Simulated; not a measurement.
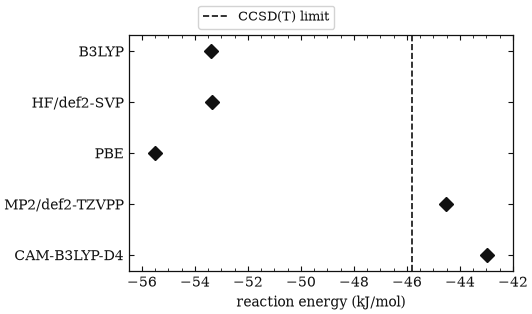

Electronic reaction energy of CH₇FSiSn (F[CH]([SiH3])[SnH3]) + InH₂F ([F][InH2]) → InSiH₄F ([F][InH][SiH3]) + CH₅FSn (F[CH2][SnH3]) (SMILES in brackets) at several levels (functionals in def2-TZVPP unless a basis is named), isolated molecules at PBE0-D4 triple-zeta geometries, minima by their frequencies, no zero-point or thermal terms. The line is frozen-core CCSD(T) at the basis limit (MP2 extrapolated from triple and quadruple zeta, plus CCSD(T) less MP2 in a smaller set). No dispersion term is added to B3LYP and PBE. The distance of HF/def2-SVP and MP2/def2-TZVPP to the limit includes basis error. Core potentials past Kr.

> What range do the values span, the line included?

From −55.5 kJ/mol (PBE) to −43.0 kJ/mol (CAM-B3LYP-D4).

> Which level comes closest to the line (CCSD(T) limit), and which misses most?

Closest MP2/def2-TZVPP (−44.5 kJ/mol), against −45.8 kJ/mol; farthest PBE (−55.5 kJ/mol).

Note: outer-core shells are correlated without core-valence functions, which makes the correlated values less sure; spin-orbit coupling is left out, and with In and Sn it can shift these values.
